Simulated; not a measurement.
**Simulated STM of W(211)**

Wanted: filled- and empty-state images of W(211).

Method: plane-wave DFT, PBE, built-in PAW, in the first sound run; inputs show where later runs differ.

## Step 1: The structure

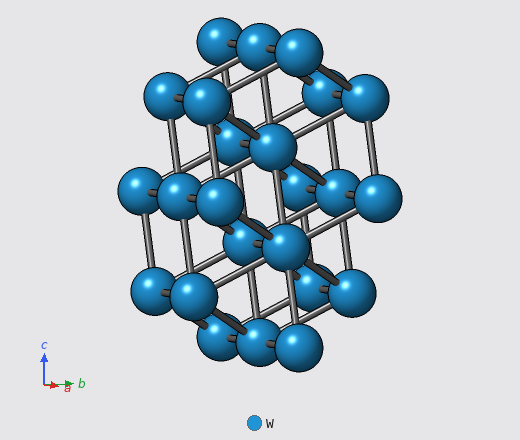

Start, viewed from the side, with the c axis up; tungsten blue. 2×1×1 cells are drawn. Some periodic images of atoms are drawn too.

The cell holds 7 atoms: 7 W. Cell: a = 2.737 Å, b = 4.469 Å, c = 24.740 Å, α = 90.0°, β = 90.0°, γ = 90.0°. Vacuum lies along c.

## Step 2: Relaxing the slab

The structure is relaxed first, because levels and dipoles at a surface follow the positions of the outer atoms.

Contents of input.yaml:

```yaml
crystal:
  lattice:
    - [2.73664028, 0.0, 0.0]
    - [0.0, 4.46891486, 0.0]
    - [0.0, 0.0, 24.7403875872]
  atoms:
    - { symbol: W, position: [0.0, 0.5, 0.3435677784] }
    - { symbol: W, position: [0.33333333, 0.0, 0.3957118523] }
    - { symbol: W, position: [0.66666667, 0.5, 0.4478559261] }
    - { symbol: W, position: [0.0, 0.0, 0.5] }
    - { symbol: W, position: [0.33333333, 0.5, 0.5521440739] }
    - { symbol: W, position: [0.66666667, 0.0, 0.6042881477] }
    - { symbol: W, position: [0.0, 0.5, 0.6564322216] }
kpoints:
  mp_grid: { grid: [10, 6, 1] }
hamiltonian:
  xc: pbe
scf:
  occupations: { method: fermi_dirac, width: 0.1 }
  convergence: { dr2_threshold: 1.0e-08 }
efield:
  axis: 3
  dipole_correction: true
  ramp_position: 0.97
  ramp_width: 0.06
relax:
  f_tol: 0.015
  max_steps: 90
  constraints: [{ sites: [0, 1] }]
output:
  write_potential: true
  write_density: true
  volumetric_format: npy
```

Command:

```sh
$ dft run input.yaml --threads 2 --pin off --max-ram 3072MiB --backend cpu --events-out ev --progress --plain --runs-dir out
```

Numbers of over 12 decimals in the logs are rounded to 6 here.

Output:

```text
Engine: dft, aarch64-unknown-linux-gnu
Pseudopotentials: kind: paw
Pseudopotential: W, paw, valence charge 14, recommended cutoff 420 eV (normal), W.paw
Functional definition: PBE
  parameter kappa = 0.804
  parameter beta = 0.066725
  exchange = pbe_x(kappa = kappa, mu = beta*pi^2/3)
  correlation = pbe_c(beta = beta)
Crystal: 7 atoms, lattice volume = 302.570 Å³
Basis set: ecut = 420 eV, 5949 PW (Γ), exchange–correlation on 40×60×360 points (8 copies of the dense FFT grid, shifted against one another)
Bands: 59, of which v1, the nominal top of the filled ones, is band 49 counted from 1 (48 counted from 0)
Symmetry: 2 space group operations
k-points: 24 of 60 (time reversal used)
Non-local potential: W, projectors of the file, l = 0: 3, l = 1: 2, l = 2: 2, l = 3: 1
PAW form: soft (Blöchl's): semilocal exchange-correlation on the pseudo side does not see the compensation charge
PAW one-centre angular grid: W, 590 points (default); XC on 64 Gauss nodes
Initial density: superposition of atomic densities (neutral atoms: chi_scale 0, normalization atom), corrected by the library's trained network
Initial wavefunctions: pseudopotential atomic-orbital guess
Functional: x = pbe(κ = 0.804, μ = 0.219515), c = pbe(β = 0.066725)
SCF iter   1: F=—  HF=-72688.200243 eV  |F-HF|=—  |Δ(HF+E_count)|=         —  Δρ=6.37e-3  dr2=1.14e0  ethr=1.77e-3  p=0.000 e·Å  D=5.78e-14 V/Å  ΔV_dip=-0.00 eV  dr2_dipole=5.24e-7  V_vac-E_F(+/−)=4.41/4.41 eV  ⟨swp⟩=10.0  Hψ=7071  notcnv=0
efield: sawtooth ramp at fractional position 0.9700 (set: `efield.ramp_position`, or a place that a band, a saddle search or an elastic batch's reference lends), width 0.0600; the density the first Hamiltonian is built on has a dipole p = 0.000 e·Å; the dipole correction subtracts the counter field D = 5.78e-14 V/Å, which shifts the + side's vacuum level by -0.00 eV against the − side's; the planar-averaged density in the ramp window peaks in size at 1.4e-5 e/Å³
preconditioner: auto → LDOS  [metal: Δε(μ)=0.046 eV  Ē_g=4.496 eV  σ=0.100 eV  W_gap=0.11  n_scr=42 (ndim 8)  ℏωp=13.8 eV  f_vac=0.548  D(μ)=5.25/eV (n_scr^D=30)  β→1.0]
SCF iter   2: F=—  HF=-72688.167667 eV  |F-HF|=—  |Δ(HF+E_count)|=   3.26e-2  Δρ=3.17e-3  dr2=2.01e-1  ethr=1.17e-3  p=-0.000 e·Å  D=-2.31e-6 V/Å  ΔV_dip=0.00 eV  dr2_dipole=1.03e-7  V_vac-E_F(+/−)=4.33/4.33 eV  ⟨swp⟩=2.7  Hψ=1828  notcnv=0
SCF iter   3: F=—  HF=-72688.157469 eV  |F-HF|=—  |Δ(HF+E_count)|=   1.02e-2  Δρ=5.32e-4  dr2=2.76e-3  ethr=2.05e-4  p=-0.000 e·Å  D=-1.95e-6 V/Å  ΔV_dip=0.00 eV  dr2_dipole=3.50e-8  V_vac-E_F(+/−)=4.32/4.32 eV  ⟨swp⟩=2.1  Hψ=1695  notcnv=0
SCF iter   4: F=—  HF=-72688.157642 eV  |F-HF|=—  |Δ(HF+E_count)|=   1.74e-4  Δρ=1.67e-4  dr2=1.14e-4  ethr=2.82e-6  p=-0.000 e·Å  D=-1.12e-6 V/Å  ΔV_dip=0.00 eV  dr2_dipole=2.54e-9  V_vac-E_F(+/−)=4.33/4.33 eV  ⟨swp⟩=2.8  Hψ=2050  notcnv=0
SCF iter   5: F=—  HF=-72688.157693 eV  |F-HF|=—  |Δ(HF+E_count)|=   5.11e-5  Δρ=7.14e-5  dr2=2.86e-5  ethr=1.17e-7  p=-0.000 e·Å  D=-4.50e-7 V/Å  ΔV_dip=0.00 eV  dr2_dipole=7.51e-11  V_vac-E_F(+/−)=4.33/4.33 eV  ⟨swp⟩=3.5  Hψ=2683  notcnv=0
SCF iter   6: F=—  HF=-72688.157666 eV  |F-HF|=—  |Δ(HF+E_count)|=   2.76e-5  Δρ=2.80e-5  dr2=4.73e-6  ethr=2.92e-8  p=-0.000 e·Å  D=-2.36e-7 V/Å  ΔV_dip=0.00 eV  dr2_dipole=5.20e-11  V_vac-E_F(+/−)=4.33/4.33 eV  ⟨swp⟩=2.5  Hψ=2076  notcnv=0
SCF iter   7: F=—  HF=-72688.157468 eV  |F-HF|=—  |Δ(HF+E_count)|=   1.98e-4  Δρ=9.34e-6  dr2=4.33e-7  ethr=4.83e-9  p=-0.000 e·Å  D=-1.18e-7 V/Å  ΔV_dip=0.00 eV  dr2_dipole=2.72e-12  V_vac-E_F(+/−)=4.33/4.33 eV  ⟨swp⟩=2.2  Hψ=1995  notcnv=0
SCF iter   8: F=—  HF=-72688.157469 eV  |F-HF|=—  |Δ(HF+E_count)|=   3.31e-7  Δρ=4.24e-6  dr2=1.18e-7  ethr=4.42e-10  p=-0.000 e·Å  D=-4.24e-8 V/Å  ΔV_dip=0.00 eV  dr2_dipole=2.88e-12  V_vac-E_F(+/−)=4.34/4.34 eV  ⟨swp⟩=3.5  Hψ=2946  notcnv=0
SCF iter   9: F=-72688.157469 eV  HF=-72688.157469 eV  |F-HF|=1.21e-8  |Δ(HF+E_count)|=   1.48e-8  Δρ=1.27e-6  dr2=7.13e-9  ethr=1.02e-11  p=-0.000 e·Å  D=-1.61e-8 V/Å  ΔV_dip=0.00 eV  dr2_dipole=5.59e-13  V_vac-E_F(+/−)=4.34/4.34 eV  ⟨swp⟩=9.8  Hψ=11532  notcnv=0
SCF 1 converged in 9 iterations: F = -72688.157469 eV  dr2 = 7.13e-9
  greatest PAW one-centre occupation: 1.000 electrons in one spin orbital (limit 2), on the W atom at site 6 (counted from 0), in its partial waves of l = 0
relax step   1: F+E_penalty+E_count = -72688.15746862 eV  Δ(F+E_penalty+E_count) = +0.000e0 eV  max|allowed force component| = 1.712e0 eV/Å  Δτ_max = 0.0000 Å  (9 SCF iters, accepted)
Initial density: handed on by an earlier stage of this run
Initial wavefunctions: those handed on with the density
iter 1 solved again at ethr=1.46e-3 eV; its pass at ethr=3.10e-3 eV (dr2=1.43e0 eV) is discarded
SCF iter   1: F=—  HF=-72688.386155 eV  |F-HF|=—  |Δ(HF+E_count)|=         —  Δρ=1.21e-2  dr2=1.48e0  ethr=1.46e-3  p=-0.000 e·Å  D=-8.06e-7 V/Å  ΔV_dip=0.00 eV  dr2_dipole=2.72e-1  V_vac-E_F(+/−)=4.40/4.40 eV  ⟨swp⟩=1.6  Hψ=5687  notcnv=0
efield: sawtooth ramp at fractional position 0.9700 (set: `efield.ramp_position`, or a place that a band, a saddle search or an elastic batch's reference lends), width 0.0600; the density the first Hamiltonian is built on has a dipole p = -0.000 e·Å; the dipole correction subtracts the counter field D = -8.06e-7 V/Å, which shifts the + side's vacuum level by +0.00 eV against the − side's; the planar-averaged density in the ramp window peaks in size at 3.8e-6 e/Å³
preconditioner: auto → LDOS  [metal: Δε(μ)=0.014 eV  Ē_g=4.578 eV  σ=0.100 eV  W_gap=0.04  n_scr=42 (ndim 8)  ℏωp=13.8 eV  f_vac=0.552  D(μ)=4.46/eV (n_scr^D=26)  β→1.0]
SCF iter   2: F=—  HF=-72688.383952 eV  |F-HF|=—  |Δ(HF+E_count)|=   2.20e-3  Δρ=7.39e-3  dr2=7.56e-1  ethr=1.46e-3  p=0.003 e·Å  D=1.85e-3 V/Å  ΔV_dip=-0.05 eV  dr2_dipole=1.50e-2  V_vac-E_F(+/−)=4.20/4.25 eV  ⟨swp⟩=3.3  Hψ=2840  notcnv=0
SCF iter   3: F=—  HF=-72688.275324 eV  |F-HF|=—  |Δ(HF+E_count)|=   1.09e-1  Δρ=1.89e-3  dr2=3.30e-2  ethr=7.71e-4  p=-0.004 e·Å  D=-2.23e-3 V/Å  ΔV_dip=0.06 eV  dr2_dipole=1.08e-3  V_vac-E_F(+/−)=4.35/4.29 eV  ⟨swp⟩=2.6  Hψ=2392  notcnv=0
SCF iter   4: F=—  HF=-72688.269147 eV  |F-HF|=—  |Δ(HF+E_count)|=   6.18e-3  Δρ=3.91e-4  dr2=6.01e-4  ethr=3.36e-5  p=-0.004 e·Å  D=-2.65e-3 V/Å  ΔV_dip=0.07 eV  dr2_dipole=1.01e-4  V_vac-E_F(+/−)=4.33/4.27 eV  ⟨swp⟩=3.0  Hψ=2490  notcnv=0
[...]
SCF iter   5: F=—  HF=-72688.385194 eV  |F-HF|=—  |Δ(HF+E_count)|=   7.54e-5  Δρ=8.09e-5  dr2=4.30e-5  ethr=4.39e-7  p=-0.002 e·Å  D=-1.31e-3 V/Å  ΔV_dip=0.03 eV  dr2_dipole=1.15e-6  V_vac-E_F(+/−)=4.29/4.26 eV  ⟨swp⟩=2.9  Hψ=2605  notcnv=0
SCF iter   6: F=—  HF=-72688.385163 eV  |F-HF|=—  |Δ(HF+E_count)|=   3.05e-5  Δρ=2.32e-5  dr2=3.63e-6  ethr=4.38e-8  p=-0.002 e·Å  D=-1.45e-3 V/Å  ΔV_dip=0.04 eV  dr2_dipole=6.71e-8  V_vac-E_F(+/−)=4.30/4.26 eV  ⟨swp⟩=2.2  Hψ=2155  notcnv=0
SCF iter   7: F=—  HF=-72688.384967 eV  |F-HF|=—  |Δ(HF+E_count)|=   1.97e-4  Δρ=7.21e-6  dr2=2.47e-7  ethr=3.70e-9  p=-0.003 e·Å  D=-1.50e-3 V/Å  ΔV_dip=0.04 eV  dr2_dipole=5.53e-9  V_vac-E_F(+/−)=4.30/4.26 eV  ⟨swp⟩=3.0  Hψ=2552  notcnv=0
SCF iter   8: F=—  HF=-72688.384967 eV  |F-HF|=—  |Δ(HF+E_count)|=   1.95e-7  Δρ=2.68e-6  dr2=5.29e-8  ethr=2.52e-10  p=-0.003 e·Å  D=-1.52e-3 V/Å  ΔV_dip=0.04 eV  dr2_dipole=1.09e-10  V_vac-E_F(+/−)=4.30/4.26 eV  ⟨swp⟩=3.4  Hψ=3033  notcnv=0
SCF iter   9: F=-72688.384967 eV  HF=-72688.384967 eV  |F-HF|=5.40e-9  |Δ(HF+E_count)|=   2.73e-8  Δρ=7.42e-7  dr2=3.03e-9  ethr=1.02e-11  p=-0.003 e·Å  D=-1.53e-3 V/Å  ΔV_dip=0.04 eV  dr2_dipole=1.01e-11  V_vac-E_F(+/−)=4.30/4.26 eV  ⟨swp⟩=9.8  Hψ=11458  notcnv=0
SCF 3 converged in 9 iterations: F = -72688.384967 eV  dr2 = 3.03e-9
relax step   3: F+E_penalty+E_count = -72688.38496679 eV  Δ(F+E_penalty+E_count) = -1.158e-1 eV  max|allowed force component| = 2.377e-1 eV/Å  Δτ_max = 0.1204 Å  (9 SCF iters, accepted)
[...]
relax step   4: F+E_penalty+E_count = -72688.37721930 eV  Δ(F+E_penalty+E_count) = +7.747e-3 eV  max|allowed force component| = 2.822e-1 eV/Å  Δτ_max = 0.0626 Å  (9 SCF iters, rejected (line search))
[...]
relax step   5: F+E_penalty+E_count = -72688.38844819 eV  Δ(F+E_penalty+E_count) = -3.481e-3 eV  max|allowed force component| = 4.133e-2 eV/Å  Δτ_max = 0.0282 Å  (9 SCF iters, accepted)
SCF iter   1: F=—  HF=-72688.388887 eV  |F-HF|=—  |Δ(HF+E_count)|=         —  Δρ=3.43e-4  dr2=1.58e-3  ethr=1.27e-5  p=-0.004 e·Å  D=-2.15e-3 V/Å  ΔV_dip=0.05 eV  dr2_dipole=4.03e-4  V_vac-E_F(+/−)=4.31/4.26 eV  ⟨swp⟩=2.0  Hψ=2293  notcnv=0
efield: sawtooth ramp at fractional position 0.9700 (set: `efield.ramp_position`, or a place that a band, a saddle search or an elastic batch's reference lends), width 0.0600; the density the first Hamiltonian is built on has a dipole p = -0.004 e·Å; the dipole correction subtracts the counter field D = -2.15e-3 V/Å, which shifts the + side's vacuum level by +0.05 eV against the − side's; the planar-averaged density in the ramp window peaks in size at 2.2e-6 e/Å³
preconditioner: auto → LDOS  [metal: Δε(μ)=0.024 eV  Ē_g=4.541 eV  σ=0.100 eV  W_gap=0.06  n_scr=42 (ndim 8)  ℏωp=13.8 eV  f_vac=0.550  D(μ)=4.64/eV (n_scr^D=26)  β→1.0]
SCF iter   2: F=—  HF=-72688.388838 eV  |F-HF|=—  |Δ(HF+E_count)|=   4.82e-5  Δρ=1.21e-4  dr2=2.02e-4  ethr=1.61e-6  p=-0.003 e·Å  D=-2.02e-3 V/Å  ΔV_dip=0.05 eV  dr2_dipole=6.06e-7  V_vac-E_F(+/−)=4.31/4.26 eV  ⟨swp⟩=2.0  Hψ=1892  notcnv=0
SCF iter   3: F=—  HF=-72688.388820 eV  |F-HF|=—  |Δ(HF+E_count)|=   1.84e-5  Δρ=5.19e-5  dr2=3.85e-5  ethr=2.07e-7  p=-0.003 e·Å  D=-2.05e-3 V/Å  ΔV_dip=0.05 eV  dr2_dipole=9.91e-10  V_vac-E_F(+/−)=4.31/4.26 eV  ⟨swp⟩=3.1  Hψ=3007  notcnv=0
SCF iter   4: F=—  HF=-72688.388773 eV  |F-HF|=—  |Δ(HF+E_count)|=   4.70e-5  Δρ=1.09e-5  dr2=1.22e-6  ethr=3.93e-8  p=-0.003 e·Å  D=-2.01e-3 V/Å  ΔV_dip=0.05 eV  dr2_dipole=6.20e-10  V_vac-E_F(+/−)=4.31/4.26 eV  ⟨swp⟩=2.0  Hψ=1910  notcnv=0
SCF iter   5: F=—  HF=-72688.388580 eV  |F-HF|=—  |Δ(HF+E_count)|=   1.93e-4  Δρ=3.36e-6  dr2=5.92e-8  ethr=1.25e-9  p=-0.003 e·Å  D=-1.99e-3 V/Å  ΔV_dip=0.05 eV  dr2_dipole=4.64e-10  V_vac-E_F(+/−)=4.31/4.26 eV  ⟨swp⟩=2.4  Hψ=2450  notcnv=0
SCF iter   6: F=—  HF=-72688.388580 eV  |F-HF|=—  |Δ(HF+E_count)|=   5.43e-8  Δρ=1.46e-6  dr2=1.80e-8  ethr=1.02e-11  p=-0.003 e·Å  D=-1.97e-3 V/Å  ΔV_dip=0.05 eV  dr2_dipole=3.36e-10  V_vac-E_F(+/−)=4.31/4.26 eV  ⟨swp⟩=12.3  Hψ=11395  notcnv=0
SCF iter   7: F=-72688.388580 eV  HF=-72688.388580 eV  |F-HF|=9.75e-10  |Δ(HF+E_count)|=   6.11e-9  Δρ=5.31e-7  dr2=1.20e-9  ethr=1.02e-11  p=-0.003 e·Å  D=-1.96e-3 V/Å  ΔV_dip=0.05 eV  dr2_dipole=6.84e-11  V_vac-E_F(+/−)=4.31/4.26 eV  ⟨swp⟩=11.5  Hψ=10262  notcnv=0
SCF 6 converged in 7 iterations: F = -72688.388580 eV  dr2 = 1.20e-9
relax step   6: F+E_penalty+E_count = -72688.38858030 eV  Δ(F+E_penalty+E_count) = -1.321e-4 eV  max|allowed force component| = 6.315e-3 eV/Å  Δτ_max = 0.0051 Å  (7 SCF iters, accepted)
NSCF: frozen V_eff on 24 k-points
the band table was solved once a step of the walk had ended and its energy, with any forces and stress, was formed, with the checks that follow a solve (6547 applications of the Hamiltonian). They found nothing against the state; the energy, forces and stress were not computed again (output.eigenvalues in the input reference)
SCF converged after 7 iterations
Free energy (F): -72688.388580 eV
Harris-Foulkes:  -72688.388580 eV  (|F-HF|=9.75e-10)
Internal energy: -72688.231627 eV  (E = F + TS)
E sigma→0 (E₀):  -72688.310104 eV
Entropy (-TS):   -0.156953 eV (-22.422 meV/atom)
Fermi energy:    5.648073 eV
Dipole field:    D = -0.001955 V/Å  (p = -0.003269 e·Å, saw-weighted, corrected)
Work function:   Φ+ = 4.3108 eV   Φ− = 4.2624 eV
Levels:          The Fermi level and band energies are counted from a zero that moves with the ramp; work functions are not
--- Per-component energies (eV) ---
  E_band       = -2217.437168
  E_kinetic    = 3138.063670
  E_local      = -123159.945868  (includes V_loc(G=0)·N_el)
  E_nonlocal   = 9.299027
  E_hartree    = 60165.645312
  E_xc         = -1860.821406
  E_vxc        = -1661.287114  (∫ρ·V_xc dr)
  E_paw        = -59937.774538  (= ΣΔE_a)
  E_vpaw       = -874.852839  (= ΣTr[D̂ρ^β])
  E_aug_tail   = -0.000418  (compensation charges beyond the density's cutoff)
  E_efield     = 0.000003  (sawtooth field / dipole correction)
  E_vefield    = -0.003717  (∫n·V_field dr)
  E_ewald      = 48957.302591
  E_smearing   = -0.156953  (= −TS)
  E_closure    = 0.000000  (closes the sum)
  Σ components = -72688.388580   (vs F -72688.388580, Δ=0.00e0)
--- Forces (eV/Å), atoms counted from 1 ---
  atom   1  W     -0.33976364     0.00000000     1.51176846
  atom   2  W      0.34516060     0.00000000    -1.50965388
  atom   3  W     -0.00014345     0.00000000     0.00239276
  atom   4  W     -0.00559821     0.00000000    -0.00218530
  atom   5  W      0.00193642     0.00000000    -0.00631549
  atom   6  W     -0.00255527     0.00000000     0.00243003
  atom   7  W      0.00095666     0.00000000     0.00158683
  max |Σ_I F_I| component: 2.34e-5 eV/Å
--- Band table (eV; the first three rows and the last of 24) ---
  k-point 0: bands = [... 45 lower, 4.3035, 4.5171, 4.7098, 4.9009, 5.2326, 5.9692, 6.7872, 6.9344, ... 6 higher]
  k-point 1: bands = [... 45 lower, 4.2981, 4.3789, 4.8990, 5.2675, 5.5099, 6.1573, 6.6111, 6.8903, ... 6 higher]
  k-point 2: bands = [... 45 lower, 4.3951, 4.4803, 5.3360, 5.4899, 6.2326, 6.4334, 6.7008, 6.9586, ... 6 higher]
  k-point 23: bands = [... 45 lower, 4.4263, 5.0182, 5.9437, 6.0670, 6.2305, 6.2440, 7.0899, 7.1178, ... 6 higher]
--- Relaxed structure (6 steps of the walk, 5 accepted, 0 SCFs on fresh bases) ---
  F+E_penalty+E_count = -72688.38858030 eV   max|allowed force component| = 6.315e-3 eV/Å
  atoms:
    - { symbol: W, position: [0.0, 0.5, 0.3435677784] }
    - { symbol: W, position: [0.33333333, 0.0, 0.3957118523] }
    - { symbol: W, position: [0.690275, 0.5, 0.445136] }
    - { symbol: W, position: [0.011611, 0.0, 0.499953] }
    - { symbol: W, position: [0.341312, 0.5, 0.552717] }
    - { symbol: W, position: [0.683527, 0.0, 0.606282] }
    - { symbol: W, position: [0.050182, 0.5, 0.651132] }
```

It took 3.7 min on 2 threads of Arm Neoverse N1, shared host; peak memory 0.74 GiB; 7.2 min of CPU time.

Step by step:

```csv
step,energy less that of the first step (eV),largest force component (eV/Å)
1,0.0000,1.7115
2,-0.1117,1.6766
3,-0.2275,0.2377
4,-0.2198,0.2822
5,-0.2310,0.0413
6,-0.2311,0.0063
```

Relaxation step 4 was tried and not accepted.

Forces are held to the 2 operations that the run works with; a distortion that breaks them can't arise in this run.

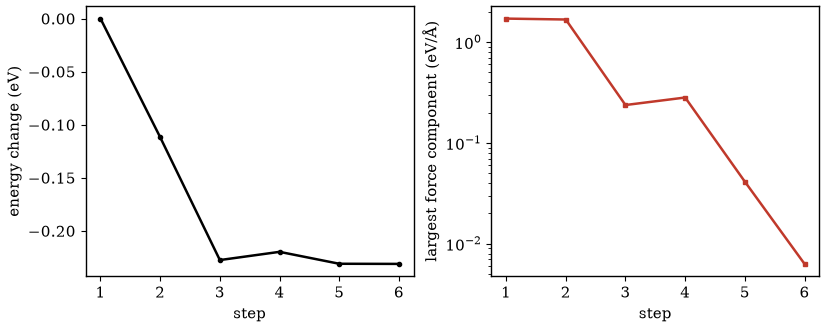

Energy and largest force along the relaxation.

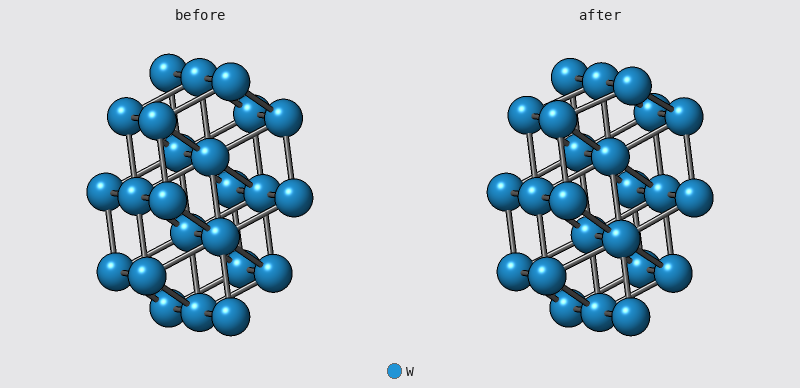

Before and after, at one scale.

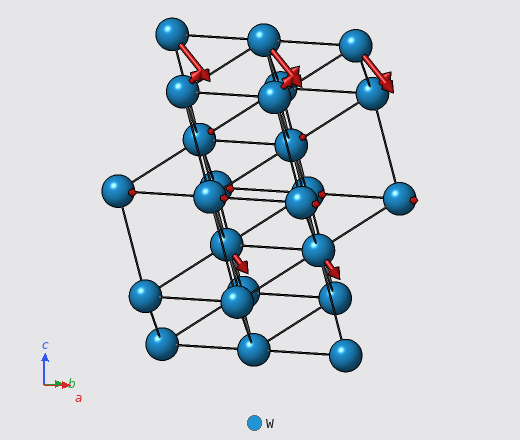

Displacements in the relaxation, exaggerated; the longest in the cell stands for 0.19 Å. 2×1×1 cells are drawn. Some periodic images of atoms are drawn too.

The atoms that moved most (Å):

```csv
atom,dx,dy,dz,length
W7,0.137,0.000,-0.131,0.190
W3,0.065,0.000,-0.067,0.093
W6,0.046,0.000,0.049,0.068
W4,0.032,0.000,-0.001,0.032
W5,0.022,0.000,0.014,0.026
```

Numbers from this step:

```yaml
energy_at_zero_smearing: -72688.3101 eV
work_function_upper_face: 4.311 eV
work_function_lower_face: 4.262 eV
dipole_along_the_normal: -0.003269 e·Å
step_between_the_vacuum_levels: 0.04836 eV
```

The relaxation took 6 steps and lowered the energy by 0.23 eV; the largest force on the free atoms ends at 0.0063 eV/Å.

The work function of the upper face is 4.31 eV.

(Part 1 of 3 ends here.)

[Logs are printed without paths, hosts, clocks, repeated set-up lines and the standing remarks that a program may print on its own settings, such as how far it seeks lower states.]

[Hosts, paths, dates, database ids (printed as entryN), source tags and the programs' standing remarks are cut or masked in the printed files.]
